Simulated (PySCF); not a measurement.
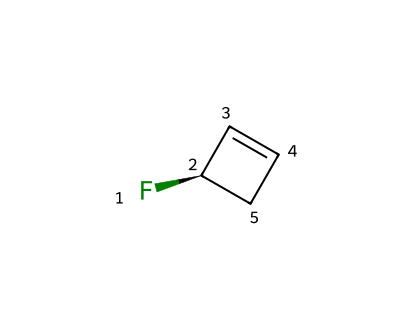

Skeletal drawing with numbered atoms; wedges and dashes mark any stereocentres. The configuration is that of a computed structure (PBE0-D3(BJ)/def2-SVP).

Assign CIP descriptors.

C2: R.

Give a SMILES with the stereochemistry.

F[C@H]1C=CC1

Time and hardware: the PBE0-D3(BJ)/def2-SVP geometry optimisation behind this (10 atoms in its input) took 16 s on one thread (processor not recorded).
